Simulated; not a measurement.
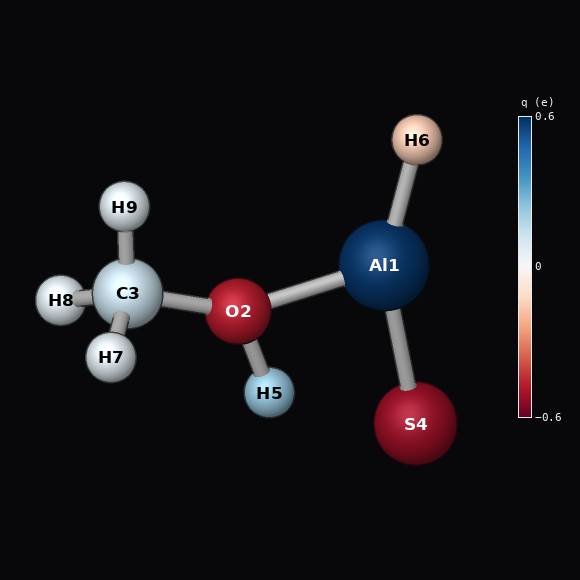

Atoms are coloured by their Mulliken charges. Geometry: start. Properties computed with RKS PBE0-D4/def2-SVP.

Question: Which atom carries the highest charge (most positive or least negative)?

Answer: Al1 (0.58 e).

Question: And the lowest?

Answer: S4 (−0.51 e).

List the Mulliken charges.

```tsv
atom	value (e)
Al1	0.58
O2	−0.47
C3	0.13
S4	−0.51
H5	0.23
H6	−0.15
H7	0.07
H8	0.07
H9	0.06
```

Mulliken values depend strongly on the basis set and can even reverse the polarity of a bond.

Time and hardware: the PBE0-D4/def2-SVP run behind this (9 atoms in its input) took 5.3 min of wall time on 4 threads of Intel Xeon at 2.5 GHz. The host was shared, so the time is rough. The program was a development build.
